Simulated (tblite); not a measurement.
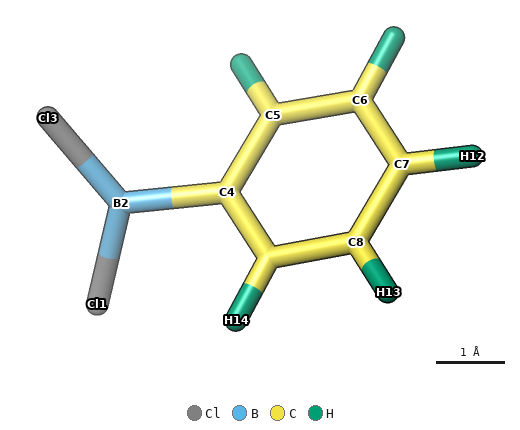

The structure as given in the input (stick view, seen at an oblique angle; atoms are numbered from 1 in the order of the input).

## C6H5BCl2 (charge +1): frequency calculation

- system: C6H5BCl2, charge +1, multiplicity 2
- method: GFN2-xTB harmonic vibrations, gas phase (tblite 0.8.0)

Input file
```
{"job": {"kind": "ir", "xc": "GFN2-xTB", "basis": "xTB"}, "charge": 1, "multiplicity": 2}
Cl     2.899707    -1.732486     0.885470
B      2.317764    -0.652120    -0.288387
Cl     3.190991     0.008224    -1.563617
C      0.774895    -0.218907    -0.032896
C      0.450224     1.132212    -0.026949
C     -0.889677     1.493825     0.012359
C     -1.867998     0.520524     0.131667
C     -1.541044    -0.822489     0.141166
C     -0.202706    -1.195543     0.118499
H      1.204526     1.897893    -0.112014
H     -1.143949     2.542115    -0.055549
H     -2.899248     0.818336     0.281534
H     -2.298313    -1.587778     0.221197
H      0.048799    -2.242584     0.186471
```

The first line tells a small driver script what to run in tblite; the rest is the geometry in Å.

Machine: 1 CPU thread, shared host.

Launch command:
```bash
OMP_NUM_THREADS=1 python <driver script> task.json out
```

Log
```
mode    cm-1     km/mol
  1      27.2      0.21
  2      84.4      0.35
  3     133.2      1.63
  4     193.1      6.72
  5     214.8      3.50
  6     355.2      0.38
  7     368.6      5.09
  8     409.6     11.99
  9     446.0     37.47
 10     463.0     13.09
 11     597.0    106.56
 12     624.3     16.12
 13     705.1     16.58
 14     741.6     59.21
 15     759.1     33.07
 16     820.1     40.59
 17     865.4     74.28
 18     900.1      8.37
 19     911.8      0.59
 20     926.1     14.08
 21    1054.5      3.28
 22    1069.5     31.47
 23    1082.0     14.30
 24    1139.5      6.53
 25    1172.6     12.26
 26    1223.7      4.48
 27    1281.9     14.45
 28    1373.3     15.21
 29    1389.9      1.89
 30    1457.8     15.93
 31    1474.1      6.72
 32    3033.2    121.48
 33    3069.8     45.58
 34    3084.4      7.13
 35    3097.0     21.17
 36    3103.8      5.56
ZPE 237.174  H(298)-E 262.905  G(298)-E 144.706 kJ/mol  S 396.44 J/(mol K)
```

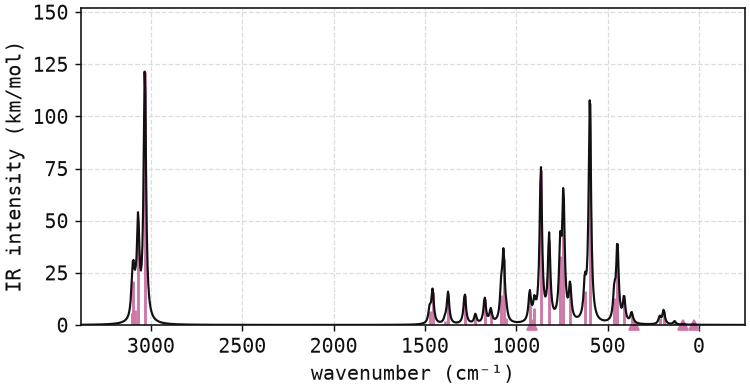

Harmonic infrared spectrum, unscaled: sticks (degenerate modes added up, dark ones marked on the axis) with a Lorentzian envelope of 16 cm⁻¹ full width, scaled to the tallest stick. 36 modes from 27 to 3104 cm⁻¹, none imaginary. The strongest line is at 3033 cm⁻¹ (121 km/mol).

Results in brief

- outcome: converged
- total energy: −687.7579 eV
- zero-point energy: 56.6860 kcal/mol
- wall time: 0.51 s
- peak memory: 0.32 GiB

Hardware: one thread of Arm Neoverse V2. The machine was shared with other jobs.
